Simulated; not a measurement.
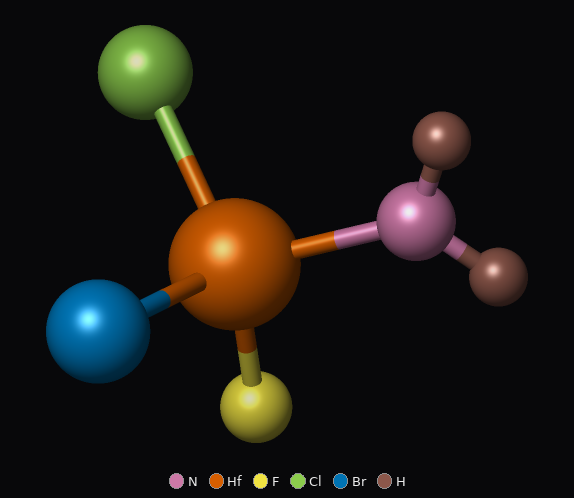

(Drawn from a calculation with the program.)

Ball-and-stick drawing of a structure. Every bond is drawn as one stick, whatever its order.

The species is neutral and a spin singlet.

What does the picture show?

The molecule is BrClFH₂HfN. Its SMILES string is `[NH2][Hf@]([F])([Cl])[Br]`. The point group is C1. Coordination: 1 N trigonal planar; 1 Hf tetrahedral.

Cost: a run of the calculation behind this (7 atoms in its input) needed 45 s of wall time on 4 threads of Arm Neoverse V1. The host was shared with other jobs. The program was a development build.
